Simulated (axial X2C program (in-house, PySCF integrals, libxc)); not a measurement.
## Relativistic diatomic calculation, with input and output: RfO⁻

- system: RfO⁻, single determinant with Ω = 3/2.
- method: HF, two-component X2C with atomic mean-field Coulomb and Gaunt terms, Rf dyall-av3z, O dyall-av3z (cores contracted) (axial X2C program (in-house, PySCF integrals, libxc))

### Input file
```
{"zs": [104, 8], "q": -1, "bas": ["dyall-av3z", "dyall-av3z"], "levels": ["PBE0", "HF", "B97-3", "TPSSh"], "cc": false, "r0": 1.97, "npts": 10, "nst": 2, "ntry": 6}
```

The line is the task of a batch: nuclear charges, charge, bases, the levels to run, a first guess of the distance and further settings. This report covers HF with spin-orbit coupling. The log is that of the reference distance 1.818 Å.

Hardware: 1 thread of Arm Neoverse N1, 98 GiB of memory available, shared host.

Launched within a batch (the task file carries these settings):
```bash
python <driver script> task.json out
```

### Log
```
two-component X2C + atomic mean field  HF
basis functions 267  fitting functions 1298  grid points 5075
iter        total energy     max residual
   1     -38702.795536490     2.68e+00
   2     -38702.856086718     1.68e-02
   3     -38702.860188080     2.55e-01
   4     -38702.864925529     1.34e-01
   5     -38702.870462407     1.24e-01
   6     -38702.872248475     7.48e-02
   7     -38702.873697888     8.63e-03
   8     -38702.874249899     3.35e-02
   9     -38702.874953047     4.08e-02
  10     -38702.875774887     1.15e-02
  11     -38702.876334995     1.02e-02
  12     -38702.877189131     3.17e-02
  13     -38702.877624381     2.05e-02
  14     -38702.877903635     1.35e-03
  15     -38702.877999332     1.00e-02
  16     -38702.878042516     5.20e-03
  17     -38702.878054235     2.18e-04
  18     -38702.878057585     1.25e-03
  19     -38702.878059511     8.58e-04
  20     -38702.878060208     1.69e-04
  21     -38702.878060506     2.00e-04
  22     -38702.878060573     1.35e-04
  23     -38702.878060585     1.79e-05
  24     -38702.878060587     1.53e-05
  25     -38702.878060588     1.35e-05
  26     -38702.878060588     2.70e-06
converged
one-electron -52754.46734376  Coulomb 14472.36666840  exact exchange -615.39982592  xc functional 0.00000000  nuclear repulsion 242.17570929  atomic mean-field constant -47.55326860
```

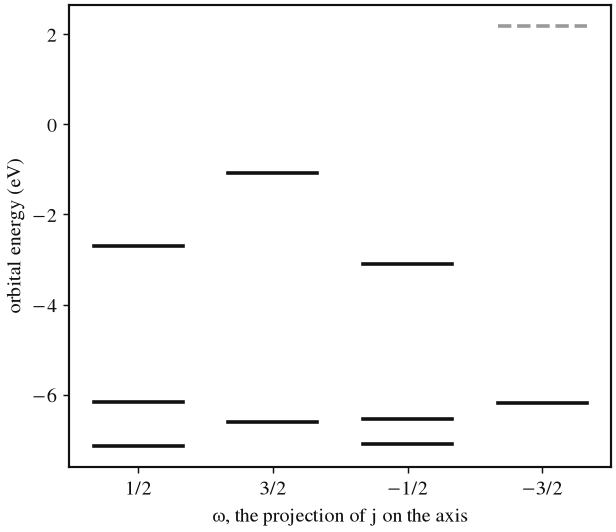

*Orbital energies near the frontier at 1.82 Å, filled (solid) and empty (dashed).*

The highest filled spinor (3/2; 79 % Rf d, 16 % Rf p) lies at −1.07 eV, the lowest empty one (−3/2; 99 % Rf p) at 2.19 eV.

### What the run reported

- outcome: not converged in a step after the SCF shown
- wall time: 6.7 s
- peak memory: 0.55 GiB

### Diagnosis

The SCF whose log is shown converged, but a later step did not. The run therefore gave no full result. Hartree–Fock lacks correlation, so it usually binds too weakly.
